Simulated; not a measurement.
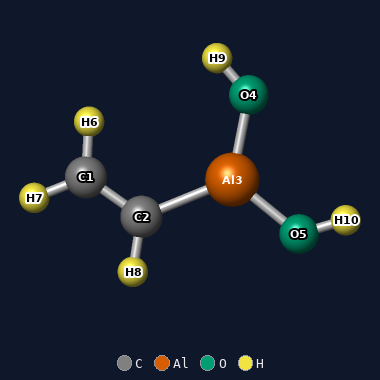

The system is C₂H₅AlO₂, SMILES C=[CH][Al]([OH])[OH]; the picture shows the reference structure. Coordinates scanned: (1) dihedral C2–Al3–O5–H10; (2) dihedral H6–C1–C2–Al3. Nothing is relaxed (all other coordinates rigid). Grid: 10 × 10 points. All energies are given in kJ/mol relative to the lowest grid point. The dihedral twists a double bond; near 90° a spin-restricted reference is unreliable. The calculation used RKS r2SCAN-D4/def2-SVP.

Its coordinates:

```yaml
atoms:
  - { symbol: C, position_ang: [-1.0458, -1.4787, -0.6072] }
  - { symbol: C, position_ang: [0.1826, -0.9284, -0.6205] }
  - { symbol: Al, position_ang: [0.5880, 0.7324, 0.2892] }
  - { symbol: O, position_ang: [-0.5670, 1.6187, 1.1742] }
  - { symbol: O, position_ang: [2.1717, 1.3443, 0.2060] }
  - { symbol: H, position_ang: [-1.8885, -1.0134, -0.0761] }
  - { symbol: H, position_ang: [-1.2854, -2.4202, -1.1209] }
  - { symbol: H, position_ang: [0.9567, -1.4744, -1.1813] }
  - { symbol: H, position_ang: [-1.4925, 1.4098, 1.3156] }
  - { symbol: H, position_ang: [2.4633, 2.1587, 0.6240] }
```

Range: dihedral C2–Al3–O5–H10 from −180 to 144°; dihedral H6–C1–C2–Al3 from −180 to 144°.

> What will the energy surface look like?

The lowest grid point is at dihedral C2–Al3–O5–H10 = −180°, dihedral H6–C1–C2–Al3 = 0°. Some other grid points that lie below all their computed neighbours, which need not make them true minima: dihedral C2–Al3–O5–H10 = −180°, dihedral H6–C1–C2–Al3 = −180° (0.08 kJ/mol higher); dihedral C2–Al3–O5–H10 = 0°, dihedral H6–C1–C2–Al3 = 0° (9 kJ/mol higher); dihedral C2–Al3–O5–H10 = 0°, dihedral H6–C1–C2–Al3 = −180° (9 kJ/mol higher). The highest grid point, dihedral C2–Al3–O5–H10 = 108°, dihedral H6–C1–C2–Al3 = −108°, lies 249 kJ/mol above the lowest.

| dihedral H6–C1–C2–Al3 ↓, dihedral C2–Al3–O5–H10 → | −180 | −144 | −108 | −72 | −36 | 0 | 36 | 72 | 108 | 144 |
| --- | --- | --- | --- | --- | --- | --- | --- | --- | --- | --- |
| 144 | 61 | 67 | 76 | 77 | 72 | 69 | 72 | 76 | 72 | 64 |
| 108 | 234 | 241 | 248 | 248 | 243 | 240 | 244 | 246 | 242 | 235 |
| 72 | 234 | 235 | 242 | 246 | 244 | 241 | 243 | 248 | 249 | 241 |
| 36 | 61 | 64 | 73 | 76 | 73 | 69 | 72 | 77 | 76 | 67 |
| 0 | 0 | 5 | 14 | 16 | 12 | 9 | 12 | 16 | 14 | 5 |
| −36 | 61 | 67 | 75 | 77 | 72 | 69 | 72 | 76 | 72 | 64 |
| −72 | 234 | 241 | 248 | 248 | 243 | 240 | 243 | 246 | 242 | 235 |
| −108 | 234 | 235 | 242 | 246 | 244 | 241 | 243 | 249 | 249 | 241 |
| −144 | 61 | 64 | 73 | 76 | 73 | 69 | 72 | 77 | 76 | 67 |
| −180 | 0 | 5 | 14 | 16 | 12 | 9 | 12 | 16 | 14 | 5 |

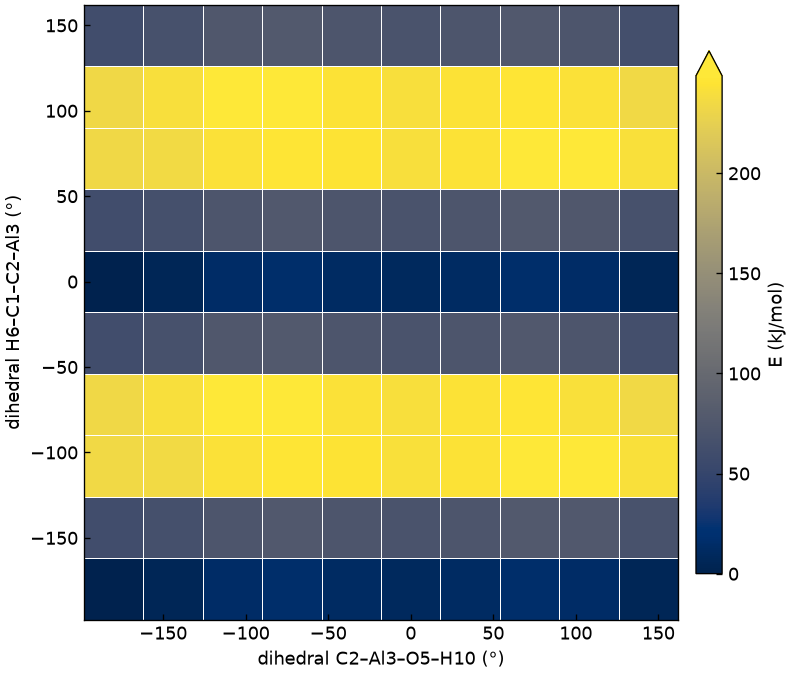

Drawn: one coloured cell a grid point, one colour for all values above the top of the scale.

The whole map (100 points run) took 12 min on 1 thread of Arm Neoverse V1, with other jobs on the host.
